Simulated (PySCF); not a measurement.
# C5H5F3NP, a complex of two parts: interaction energy and NMR shifts

What interaction energy and NMR shifts should one expect for `FP(F)F` with `c1ccncc1`?

Computed with PySCF 2.14.0; each step states its level. No surroundings beyond the atoms listed, unless a continuum is named. Atoms count from 0, parts from 1.

## 1. Starting point

15 atoms, charge 0, multiplicity 1; geometry: GFN1-xTB, rigid scan. Parts: 1 = atoms 0–3, `FP(F)F`, charge 0; 2 = atoms 4–14, `c1ccncc1`, charge 0.

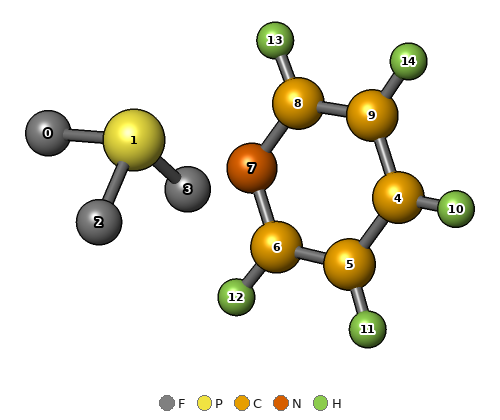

The starting geometry (fluorine grey, phosphorus yellow, carbon amber, nitrogen orange, hydrogen green), atoms numbered.

## 2. Interaction energy: 2.27 Å

The job: settings as JSON, then the geometry in Å.

```
{"job": {"kind": "inter", "xc": "B3LYP", "basis": "def2-SVP", "disp": "d4"}, "charge": 0, "multiplicity": 1, "parts": [{"atoms": "0-3", "charge": 0, "multiplicity": 1}, {"atoms": "4-14", "charge": 0, "multiplicity": 1}]}
F      0.743649    -1.465549     0.071657
P      0.162189    -0.351628     1.150015
F      1.331159     0.716942     0.818260
F     -0.949676     0.204879     0.117573
C     -1.649724     3.424793     3.936495
C     -1.015553     3.693770     2.732153
C     -0.513715     2.639670     1.987661
N     -0.617919     1.378526     2.399328
C     -1.224414     1.108386     3.552331
C     -1.755615     2.104846     4.352074
H     -2.054882     4.227887     4.541429
H     -0.911958     4.710095     2.372345
H     -0.014943     2.798366     1.037944
H     -1.280218     0.061476     3.835145
H     -2.245759     1.849705     5.283466
```

With the program's defaults for keys left out, this is: B3LYP-D4/def2-SVP interaction energy, counterpoise and uncorrected, gas phase.

On the command line:

```sh
$ OMP_NUM_THREADS=1 python cluster_run.py task.json out
```

This one command runs all jobs of the session in turn.

The program printed:

```text
part 1, own basis, geometry of the cluster
coarse grid: 4888 points
cycle   1  E = -640.4028727897  dE =  4.102e-01  |g| = 9.437e-01  |ddm| = 2.120e+00
cycle   2  E = -640.0799630966  dE =  3.229e-01  |g| = 1.681e+00  |ddm| = 1.730e+00
cycle   3  E = -640.5620692831  dE = -4.821e-01  |g| = 4.279e-02  |ddm| = 1.092e+00
cycle   4  E = -640.5620695208  dE = -2.377e-07  |g| = 4.732e-02  |ddm| = 6.601e-02
cycle   5  E = -640.5624307304  dE = -3.612e-04  |g| = 7.315e-03  |ddm| = 3.225e-02
cycle   6  E = -640.5624401552  dE = -9.425e-06  |g| = 4.974e-04  |ddm| = 4.973e-03
final grid: 46744 points
cycle   7  E = -640.6309085242  dE = -2.274e-06  |g| = 4.034e-03  |ddm| = 5.690e-03
cycle   8  E = -640.6309043629  dE =  4.161e-06  |g| = 6.427e-03  |ddm| = 6.300e-03
cycle   9  E = -640.6309112011  dE = -6.838e-06  |g| = 1.698e-04  |ddm| = 3.937e-03
cycle  10  E = -640.6309112046  dE = -3.543e-09  |g| = 9.309e-05  |ddm| = 1.654e-04
cycle  11  E = -640.6309112061  dE = -1.414e-09  |g| = 7.001e-06  |ddm| = 6.007e-05
cycle  12  E = -640.6309112061  dE = -9.322e-12  |g| = 1.127e-06  |ddm| = 8.161e-06
converged SCF energy = -640.6309112061

part 2, own basis, geometry of the cluster
coarse grid: 9592 points
cycle   1  E = -248.0277580265  dE =  9.383e-01  |g| = 3.248e-01  |ddm| = 3.857e+00
cycle   2  E = -248.0183117397  dE =  9.446e-03  |g| = 4.029e-01  |ddm| = 9.292e-01
cycle   3  E = -248.0565549896  dE = -3.824e-02  |g| = 8.092e-02  |ddm| = 4.795e-01
cycle   4  E = -248.0577064465  dE = -1.151e-03  |g| = 3.692e-02  |ddm| = 9.278e-02
cycle   5  E = -248.0580268319  dE = -3.204e-04  |g| = 1.096e-02  |ddm| = 5.023e-02
cycle   6  E = -248.0580591131  dE = -3.228e-05  |g| = 3.471e-03  |ddm| = 1.584e-02
cycle   7  E = -248.0580622070  dE = -3.094e-06  |g| = 3.536e-04  |ddm| = 3.579e-03
final grid: 93896 points
cycle   8  E = -248.1038780056  dE = -2.510e-05  |g| = 4.149e-03  |ddm| = 2.403e-02
cycle   9  E = -248.1038772009  dE =  8.047e-07  |g| = 4.669e-03  |ddm| = 1.003e-02
cycle  10  E = -248.1038827253  dE = -5.524e-06  |g| = 7.641e-04  |ddm| = 5.260e-03
cycle  11  E = -248.1038828521  dE = -1.269e-07  |g| = 2.169e-04  |ddm| = 8.538e-04
cycle  12  E = -248.1038828622  dE = -1.007e-08  |g| = 7.391e-05  |ddm| = 2.770e-04
cycle  13  E = -248.1038828636  dE = -1.365e-09  |g| = 1.890e-05  |ddm| = 9.069e-05
cycle  14  E = -248.1038828637  dE = -9.913e-11  |g| = 2.890e-06  |ddm| = 2.216e-05
converged SCF energy = -248.1038828637

part 1, own basis, relaxed alone
coarse grid: 4888 points
cycle   1  E = -640.4233316994  dE =  4.954e-01  |g| = 9.051e-01  |ddm| = 2.185e+00
cycle   2  E = -640.1890358419  dE =  2.343e-01  |g| = 1.504e+00  |ddm| = 1.568e+00
cycle   3  E = -640.5648879933  dE = -3.759e-01  |g| = 2.669e-02  |ddm| = 9.658e-01
cycle   4  E = -640.5650355270  dE = -1.475e-04  |g| = 8.180e-03  |ddm| = 4.024e-02
cycle   5  E = -640.5650461409  dE = -1.061e-05  |g| = 9.534e-04  |ddm| = 5.725e-03
cycle   6  E = -640.5650464019  dE = -2.611e-07  |g| = 4.053e-04  |ddm| = 2.004e-03
final grid: 46744 points
cycle   7  E = -640.6341972640  dE = -3.400e-06  |g| = 3.586e-03  |ddm| = 5.522e-03
cycle   8  E = -640.6341947238  dE =  2.540e-06  |g| = 5.321e-03  |ddm| = 5.015e-03
cycle   9  E = -640.6341992324  dE = -4.509e-06  |g| = 1.867e-04  |ddm| = 3.183e-03
cycle  10  E = -640.6341992383  dE = -5.866e-09  |g| = 7.897e-05  |ddm| = 2.208e-04
cycle  11  E = -640.6341992393  dE = -9.811e-10  |g| = 1.559e-05  |ddm| = 5.971e-05
converged SCF energy = -640.6341992393

part 2, own basis, relaxed alone
coarse grid: 9592 points
cycle   1  E = -248.0292435440  dE =  9.342e-01  |g| = 3.215e-01  |ddm| = 3.852e+00
cycle   2  E = -248.0208526131  dE =  8.391e-03  |g| = 3.943e-01  |ddm| = 9.075e-01
cycle   3  E = -248.0575510111  dE = -3.670e-02  |g| = 7.886e-02  |ddm| = 4.628e-01
cycle   4  E = -248.0586278632  dE = -1.077e-03  |g| = 3.645e-02  |ddm| = 8.973e-02
cycle   5  E = -248.0589377514  dE = -3.099e-04  |g| = 1.089e-02  |ddm| = 4.907e-02
cycle   6  E = -248.0589696847  dE = -3.193e-05  |g| = 3.504e-03  |ddm| = 1.581e-02
cycle   7  E = -248.0589728479  dE = -3.163e-06  |g| = 3.430e-04  |ddm| = 3.581e-03
final grid: 93896 points
cycle   8  E = -248.1044316432  dE = -2.861e-05  |g| = 4.087e-03  |ddm| = 2.772e-02
cycle   9  E = -248.1044308913  dE =  7.519e-07  |g| = 4.556e-03  |ddm| = 9.859e-03
cycle  10  E = -248.1044362471  dE = -5.356e-06  |g| = 7.286e-04  |ddm| = 5.175e-03
cycle  11  E = -248.1044363683  dE = -1.212e-07  |g| = 2.239e-04  |ddm| = 8.671e-04
cycle  12  E = -248.1044363798  dE = -1.152e-08  |g| = 6.876e-05  |ddm| = 2.859e-04
cycle  13  E = -248.1044363810  dE = -1.157e-09  |g| = 2.020e-05  |ddm| = 8.719e-05
cycle  14  E = -248.1044363811  dE = -1.041e-10  |g| = 6.607e-06  |ddm| = 2.524e-05
converged SCF energy = -248.1044363811

cluster
final grid: 140632 points
cycle   1  E = -888.7426914363  dE = -4.624e-02  |g| = 9.101e-02  |ddm| = 1.290e+00
cycle   2  E = -888.7412160613  dE =  1.475e-03  |g| = 1.296e-01  |ddm| = 2.759e-01
cycle   3  E = -888.7448015282  dE = -3.585e-03  |g| = 2.831e-02  |ddm| = 1.319e-01
cycle   4  E = -888.7449780474  dE = -1.765e-04  |g| = 9.094e-03  |ddm| = 3.621e-02
cycle   5  E = -888.7449977647  dE = -1.972e-05  |g| = 3.566e-03  |ddm| = 1.165e-02
cycle   6  E = -888.7450007695  dE = -3.005e-06  |g| = 8.967e-04  |ddm| = 4.482e-03
cycle   7  E = -888.7450009843  dE = -2.148e-07  |g| = 2.301e-04  |ddm| = 1.306e-03
cycle   8  E = -888.7450009958  dE = -1.143e-08  |g| = 1.102e-04  |ddm| = 3.392e-04
cycle   9  E = -888.7450009989  dE = -3.155e-09  |g| = 1.886e-05  |ddm| = 1.119e-04
cycle  10  E = -888.7450009990  dE = -5.366e-11  |g| = 1.092e-05  |ddm| = 2.527e-05
converged SCF energy = -888.7450009990

part 1 in the basis of the cluster
final grid: 140632 points
cycle   1  E = -640.6369172875  dE = -6.004e-03  |g| = 1.557e-02  |ddm| = 6.644e-01
cycle   2  E = -640.6368962076  dE =  2.108e-05  |g| = 2.124e-02  |ddm| = 3.063e-02
cycle   3  E = -640.6369681045  dE = -7.190e-05  |g| = 2.178e-03  |ddm| = 1.465e-02
cycle   4  E = -640.6369688917  dE = -7.873e-07  |g| = 8.316e-04  |ddm| = 2.648e-03
cycle   5  E = -640.6369689907  dE = -9.899e-08  |g| = 3.764e-04  |ddm| = 8.203e-04
cycle   6  E = -640.6369690151  dE = -2.441e-08  |g| = 1.670e-05  |ddm| = 2.992e-04
cycle   7  E = -640.6369690152  dE = -4.889e-11  |g| = 1.832e-06  |ddm| = 1.690e-05
converged SCF energy = -640.6369690152

part 2 in the basis of the cluster
final grid: 140632 points
cycle   1  E = -248.1069518309  dE = -3.069e-03  |g| = 1.359e-02  |ddm| = 3.047e-01
cycle   2  E = -248.1069155070  dE =  3.632e-05  |g| = 2.108e-02  |ddm| = 3.862e-02
cycle   3  E = -248.1070178889  dE = -1.024e-04  |g| = 3.792e-03  |ddm| = 2.267e-02
cycle   4  E = -248.1070211045  dE = -3.216e-06  |g| = 1.665e-03  |ddm| = 5.270e-03
cycle   5  E = -248.1070218582  dE = -7.537e-07  |g| = 3.979e-04  |ddm| = 2.120e-03
cycle   6  E = -248.1070218977  dE = -3.950e-08  |g| = 5.381e-05  |ddm| = 4.097e-04
cycle   7  E = -248.1070218987  dE = -9.180e-10  |g| = 8.592e-06  |ddm| = 9.882e-05
converged SCF energy = -248.1070218987

Interaction energy (kcal/mol)
  counterpoise       -4.910
  uncorrected       -10.680
  dispersion part    -4.276
  deformation         2.412
  binding            -2.498

Decomposition of the uncorrected value (kcal/mol)
  electrostatic     -39.432
  Pauli              63.493
  orbital           -30.464
  dispersion         -4.276

Charge of each part in the cluster: -0.135 0.135
```

Run time: 80 s. Hardware: 1 thread of Arm Neoverse N1, shared host; peak memory 0.59 GiB.

Contacts at this geometry (a selection, picked against the atoms' radii; other short pairs can be missing):

```
  atoms  distance (Å)  kind (by distance and angle)  angle (°)
P1···N7          2.27                pnictogen bond        172
```

The decomposition goes in steps from the parts' own densities: electrostatics between them unchanged, then the rise on making their orbitals orthogonal (called Pauli here; it holds the exchange-correlation between the parts too, so it can be small or negative at long range), then orbital relaxation, then the dispersion term. Charges of the parts share the cluster's density out in proportion to the parts' own densities.

The SCF energies in the log hold no dispersion term; the tabulated energies do.

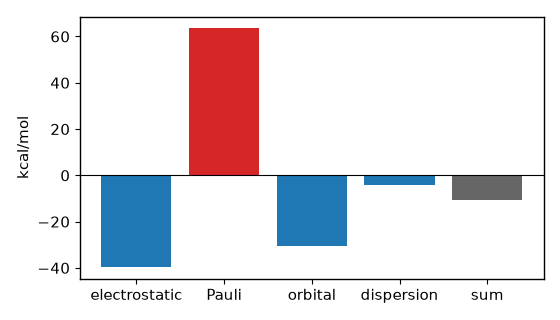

The terms of the uncorrected interaction energy.

The parts:

```
part    SMILES  deformation (kcal/mol)  HOMO alone (eV)  charge in the cluster (e)
   1    FP(F)F                    2.06            -8.94                     -0.135
   2  c1ccncc1                    0.35            -6.89                      0.135
```

## 3. NMR shieldings: PBE0/pcSseg-1, 2.27 Å

Same as in step 2 but for these lines:

```diff
@@ -1,2 +1,2 @@
-{"job": {"kind": "inter", "xc": "B3LYP", "basis": "def2-SVP", "disp": "d4"}, "charge": 0, "multiplicity": 1, "parts": [{"atoms": "0-3", "charge": 0, "multiplicity": 1}, {"atoms": "4-14", "charge": 0, "multiplicity": 1}]}
+{"job": {"kind": "nmr", "xc": "PBE0", "basis": "pcSseg-1", "pop": false}, "charge": 0, "multiplicity": 1, "parts": [{"atoms": "0-3", "charge": 0, "multiplicity": 1}, {"atoms": "4-14", "charge": 0, "multiplicity": 1}]}
 F      0.743649    -1.465549     0.071657
```

Method: GIAO PBE0/pcSseg-1 NMR shielding, non-relativistic, gas phase.

The program printed:

```text
coarse grid: 14480 points
cycle   1  E = -888.2875221613  dE =  1.536e+00  |g| = 8.673e-01  |ddm| = 3.814e+00
cycle   2  E = -888.1359056551  dE =  1.516e-01  |g| = 1.341e+00  |ddm| = 1.367e+00
cycle   3  E = -888.4113051550  dE = -2.754e-01  |g| = 9.720e-02  |ddm| = 8.318e-01
cycle   4  E = -888.4121777122  dE = -8.726e-04  |g| = 7.743e-02  |ddm| = 1.518e-01
cycle   5  E = -888.4134742253  dE = -1.297e-03  |g| = 1.362e-02  |ddm| = 6.208e-02
cycle   6  E = -888.4135098487  dE = -3.562e-05  |g| = 5.481e-03  |ddm| = 1.445e-02
cycle   7  E = -888.4135164490  dE = -6.600e-06  |g| = 1.305e-03  |ddm| = 5.320e-03
final grid: 140632 points
cycle   8  E = -888.4873989393  dE = -3.754e-05  |g| = 6.031e-03  |ddm| = 3.163e-02
cycle   9  E = -888.4873957695  dE =  3.170e-06  |g| = 7.287e-03  |ddm| = 1.169e-02
cycle  10  E = -888.4874080004  dE = -1.223e-05  |g| = 1.132e-03  |ddm| = 6.329e-03
cycle  11  E = -888.4874082525  dE = -2.521e-07  |g| = 3.241e-04  |ddm| = 1.019e-03
cycle  12  E = -888.4874082714  dE = -1.892e-08  |g| = 1.288e-04  |ddm| = 3.274e-04
cycle  13  E = -888.4874082754  dE = -3.948e-09  |g| = 3.930e-05  |ddm| = 1.425e-04
cycle  14  E = -888.4874082757  dE = -3.502e-10  |g| = 1.125e-05  |ddm| = 3.805e-05
converged SCF energy = -888.4874082757

GIAO shielding tensors (ppm)
atom      isotropic    diamagn.    paramagn.     s11        s22        s33       span
  0 F      188.820     478.562    -289.743     38.786    189.225    338.447    299.661
  1 P      213.900     958.918    -745.018     71.270    185.960    384.469    313.199
  2 F      240.819     476.961    -236.142    162.823    205.683    353.951    191.128
  3 F      229.901     478.408    -248.507    152.075    194.749    342.879    190.804
  4 C       40.852     251.030    -210.178    -75.701     16.415    181.841    257.541
  5 C       55.770     257.054    -201.284    -55.288     44.853    177.746    233.034
  6 C       33.351     250.827    -217.476    -75.593     16.926    158.719    234.312
  7 N      -78.579     333.659    -412.238   -338.637   -157.183    260.082    598.718
  8 C       36.087     248.914    -212.826    -73.402     22.774    158.891    232.293
  9 C       56.125     257.803    -201.678    -55.228     45.707    177.897    233.126
 10 H       23.443      24.555      -1.112     20.335     23.443     26.550      6.215
 11 H       23.934      28.697      -4.764     20.683     23.992     27.126      6.443
 12 H       22.323      33.678     -11.355     17.673     20.468     28.829     11.156
 13 H       22.813      31.691      -8.878     19.178     21.907     27.354      8.176
 14 H       23.951      26.328      -2.377     20.801     24.105     26.948      6.147

== part 1 alone, relaxed ==
coarse grid: 4888 points
cycle   1  E = -640.3729778353  dE =  4.816e-01  |g| = 8.106e-01  |ddm| = 1.941e+00
cycle   2  E = -640.2403366794  dE =  1.326e-01  |g| = 1.256e+00  |ddm| = 1.140e+00
cycle   3  E = -640.4791203316  dE = -2.388e-01  |g| = 3.540e-02  |ddm| = 6.536e-01
cycle   4  E = -640.4793108045  dE = -1.905e-04  |g| = 9.708e-03  |ddm| = 4.021e-02
cycle   5  E = -640.4793242961  dE = -1.349e-05  |g| = 9.452e-04  |ddm| = 8.234e-03
cycle   6  E = -640.4793245335  dE = -2.375e-07  |g| = 2.840e-04  |ddm| = 1.443e-03
final grid: 46744 points
cycle   7  E = -640.5199625386  dE = -1.491e-05  |g| = 1.234e-03  |ddm| = 8.987e-03
cycle   8  E = -640.5199624719  dE =  6.668e-08  |g| = 1.467e-03  |ddm| = 2.074e-03
cycle   9  E = -640.5199628058  dE = -3.339e-07  |g| = 2.405e-04  |ddm| = 9.257e-04
cycle  10  E = -640.5199628131  dE = -7.264e-09  |g| = 5.512e-05  |ddm| = 1.793e-04
cycle  11  E = -640.5199628134  dE = -2.989e-10  |g| = 3.310e-05  |ddm| = 4.695e-05
cycle  12  E = -640.5199628136  dE = -1.489e-10  |g| = 3.645e-06  |ddm| = 1.655e-05
converged SCF energy = -640.5199628136

GIAO shielding tensors (ppm)
atom      isotropic    diamagn.    paramagn.     s11        s22        s33       span
  0 F      202.059     473.397    -271.338     52.051    207.959    346.166    294.115
  1 P      175.569     958.669    -783.100     88.743     88.794    349.170    260.427
  2 F      202.002     473.401    -271.399     51.917    207.857    346.233    294.316
  3 F      202.014     473.400    -271.387     51.942    207.876    346.223    294.280

== part 2 alone, relaxed ==
coarse grid: 9592 points
cycle   1  E = -247.8992157622  dE =  1.034e+00  |g| = 2.955e-01  |ddm| = 3.152e+00
cycle   2  E = -247.8978819253  dE =  1.334e-03  |g| = 3.334e-01  |ddm| = 7.432e-01
cycle   3  E = -247.9228445020  dE = -2.496e-02  |g| = 6.695e-02  |ddm| = 3.559e-01
cycle   4  E = -247.9235156825  dE = -6.712e-04  |g| = 3.334e-02  |ddm| = 6.218e-02
cycle   5  E = -247.9237660067  dE = -2.503e-04  |g| = 8.817e-03  |ddm| = 3.939e-02
cycle   6  E = -247.9237854253  dE = -1.942e-05  |g| = 3.293e-03  |ddm| = 1.144e-02
cycle   7  E = -247.9237881716  dE = -2.746e-06  |g| = 2.937e-04  |ddm| = 2.755e-03
final grid: 93896 points
cycle   8  E = -247.9572674843  dE = -2.558e-05  |g| = 5.940e-03  |ddm| = 3.028e-02
cycle   9  E = -247.9572670002  dE =  4.841e-07  |g| = 6.302e-03  |ddm| = 1.251e-02
cycle  10  E = -247.9572766540  dE = -9.654e-06  |g| = 9.559e-04  |ddm| = 6.280e-03
cycle  11  E = -247.9572768480  dE = -1.940e-07  |g| = 3.125e-04  |ddm| = 1.036e-03
cycle  12  E = -247.9572768701  dE = -2.206e-08  |g| = 6.678e-05  |ddm| = 3.061e-04
cycle  13  E = -247.9572768710  dE = -8.415e-10  |g| = 2.966e-05  |ddm| = 7.550e-05
converged SCF energy = -247.9572768710

GIAO shielding tensors (ppm)
atom      isotropic    diamagn.    paramagn.     s11        s22        s33       span
  0 C       45.233     252.744    -207.511    -71.657     25.599    181.758    253.415
  1 C       57.631     257.026    -199.395    -56.704     52.190    177.407    234.111
  2 C       29.653     250.496    -220.843    -83.784     25.921    146.821    230.605
  3 N     -101.074     329.267    -430.341   -430.435   -178.657    305.871    736.306
  4 C       29.638     250.497    -220.859    -83.807     25.912    146.809    230.616
  5 C       57.621     257.026    -199.405    -56.712     52.180    177.394    234.105
  6 H       23.709      30.829      -7.120     20.696     23.501     26.930      6.234
  7 H       24.259      31.120      -6.861     21.667     23.570     27.541      5.874
  8 H       22.570      29.427      -6.857     18.901     22.147     26.662      7.761
  9 H       22.569      29.426      -6.857     18.901     22.146     26.660      7.759
 10 H       24.259      31.119      -6.860     21.666     23.570     27.540      5.874
```

It took 78 s on 1 thread of Arm Neoverse N1, shared host; peak memory 0.93 GiB.

In short: σ C6 33.4, C8 36.1, C4 40.9, C5 55.8, H12 22.32, H13 22.81 ppm.

## 4. Counterpoise and decomposition: 2.39 Å

The job: settings as JSON, then the geometry in Å.

```
{"job": {"kind": "inter", "xc": "B3LYP", "basis": "def2-SVP", "disp": "d4"}, "charge": 0, "multiplicity": 1, "parts": [{"atoms": "0-3", "charge": 0, "multiplicity": 1}, {"atoms": "4-14", "charge": 0, "multiplicity": 1}]}
F      0.743649    -1.465549     0.071657
P      0.162189    -0.351628     1.150015
F      1.331159     0.716942     0.818260
F     -0.949676     0.204879     0.117573
C     -1.688729     3.511301     3.998960
C     -1.054558     3.780278     2.794619
C     -0.552720     2.726178     2.050127
N     -0.656925     1.465033     2.461793
C     -1.263420     1.194894     3.614796
C     -1.794620     2.191354     4.414539
H     -2.093887     4.314395     4.603894
H     -0.950964     4.796603     2.434811
H     -0.053948     2.884874     1.100409
H     -1.319223     0.147984     3.897610
H     -2.284765     1.936212     5.345931
```

Method: B3LYP-D4/def2-SVP interaction energy, counterpoise and uncorrected, gas phase.

The program printed:

```text
part 1, own basis, geometry of the cluster: E = -640.6309112061 (as before)

part 2, own basis, geometry of the cluster
coarse grid: 9592 points
cycle   1  E = -248.0277580378  dE =  9.383e-01  |g| = 3.248e-01  |ddm| = 3.857e+00
cycle   2  E = -248.0183117900  dE =  9.446e-03  |g| = 4.029e-01  |ddm| = 9.292e-01
cycle   3  E = -248.0565550159  dE = -3.824e-02  |g| = 8.092e-02  |ddm| = 4.795e-01
cycle   4  E = -248.0577064677  dE = -1.151e-03  |g| = 3.692e-02  |ddm| = 9.278e-02
cycle   5  E = -248.0580268529  dE = -3.204e-04  |g| = 1.096e-02  |ddm| = 5.023e-02
cycle   6  E = -248.0580591340  dE = -3.228e-05  |g| = 3.471e-03  |ddm| = 1.584e-02
cycle   7  E = -248.0580622279  dE = -3.094e-06  |g| = 3.536e-04  |ddm| = 3.579e-03
final grid: 93896 points
cycle   8  E = -248.1038780219  dE = -2.510e-05  |g| = 4.149e-03  |ddm| = 2.403e-02
cycle   9  E = -248.1038772172  dE =  8.047e-07  |g| = 4.669e-03  |ddm| = 1.003e-02
cycle  10  E = -248.1038827415  dE = -5.524e-06  |g| = 7.641e-04  |ddm| = 5.260e-03
cycle  11  E = -248.1038828684  dE = -1.269e-07  |g| = 2.169e-04  |ddm| = 8.538e-04
cycle  12  E = -248.1038828785  dE = -1.007e-08  |g| = 7.391e-05  |ddm| = 2.770e-04
cycle  13  E = -248.1038828798  dE = -1.368e-09  |g| = 1.890e-05  |ddm| = 9.069e-05
cycle  14  E = -248.1038828799  dE = -9.851e-11  |g| = 2.890e-06  |ddm| = 2.216e-05
converged SCF energy = -248.1038828799

part 1, own basis, relaxed alone: E = -640.6341992393 (as before)

part 2, own basis, relaxed alone: E = -248.1044363811 (as before)

cluster
final grid: 140632 points
cycle   1  E = -888.7458060435  dE = -3.495e-02  |g| = 7.549e-02  |ddm| = 1.146e+00
cycle   2  E = -888.7448298627  dE =  9.762e-04  |g| = 1.072e-01  |ddm| = 2.246e-01
cycle   3  E = -888.7472753244  dE = -2.445e-03  |g| = 2.312e-02  |ddm| = 1.085e-01
cycle   4  E = -888.7473893717  dE = -1.140e-04  |g| = 7.913e-03  |ddm| = 2.927e-02
cycle   5  E = -888.7474044503  dE = -1.508e-05  |g| = 3.000e-03  |ddm| = 1.010e-02
cycle   6  E = -888.7474066107  dE = -2.160e-06  |g| = 7.724e-04  |ddm| = 3.801e-03
cycle   7  E = -888.7474067671  dE = -1.564e-07  |g| = 1.998e-04  |ddm| = 1.059e-03
cycle   8  E = -888.7474067760  dE = -8.983e-09  |g| = 9.310e-05  |ddm| = 2.934e-04
cycle   9  E = -888.7474067782  dE = -2.205e-09  |g| = 1.551e-05  |ddm| = 9.392e-05
cycle  10  E = -888.7474067783  dE = -3.797e-11  |g| = 9.695e-06  |ddm| = 2.086e-05
converged SCF energy = -888.7474067783

part 1 in the basis of the cluster
final grid: 140632 points
cycle   1  E = -640.6361401951  dE = -5.227e-03  |g| = 1.374e-02  |ddm| = 6.261e-01
cycle   2  E = -640.6361272744  dE =  1.292e-05  |g| = 1.845e-02  |ddm| = 2.884e-02
cycle   3  E = -640.6361813189  dE = -5.404e-05  |g| = 2.068e-03  |ddm| = 1.276e-02
cycle   4  E = -640.6361820253  dE = -7.064e-07  |g| = 7.752e-04  |ddm| = 2.436e-03
cycle   5  E = -640.6361821111  dE = -8.580e-08  |g| = 3.414e-04  |ddm| = 7.494e-04
cycle   6  E = -640.6361821313  dE = -2.022e-08  |g| = 1.357e-05  |ddm| = 2.722e-04
cycle   7  E = -640.6361821313  dE = -3.001e-11  |g| = 1.785e-06  |ddm| = 1.408e-05
converged SCF energy = -640.6361821313

part 2 in the basis of the cluster
final grid: 140632 points
cycle   1  E = -248.1068163425  dE = -2.934e-03  |g| = 1.326e-02  |ddm| = 2.893e-01
cycle   2  E = -248.1067832139  dE =  3.313e-05  |g| = 2.050e-02  |ddm| = 3.744e-02
cycle   3  E = -248.1068801072  dE = -9.689e-05  |g| = 3.729e-03  |ddm| = 2.227e-02
cycle   4  E = -248.1068832193  dE = -3.112e-06  |g| = 1.634e-03  |ddm| = 5.157e-03
cycle   5  E = -248.1068839446  dE = -7.254e-07  |g| = 3.883e-04  |ddm| = 2.080e-03
cycle   6  E = -248.1068839822  dE = -3.754e-08  |g| = 5.103e-05  |ddm| = 3.966e-04
cycle   7  E = -248.1068839830  dE = -8.321e-10  |g| = 8.328e-06  |ddm| = 9.602e-05
converged SCF energy = -248.1068839830

Interaction energy (kcal/mol)
  counterpoise       -6.755
  uncorrected       -11.944
  dispersion part    -4.031
  deformation         2.412
  binding            -4.343

Decomposition of the uncorrected value (kcal/mol)
  electrostatic     -28.464
  Pauli              43.484
  orbital           -22.934
  dispersion         -4.031

Charge of each part in the cluster: -0.111 0.111
```

It took 72 s on 1 thread of Arm Neoverse N1, shared host; peak memory 0.64 GiB.

Counterpoise interaction energy: -6.75 kcal/mol.

(Continued in part 2 of 4.)
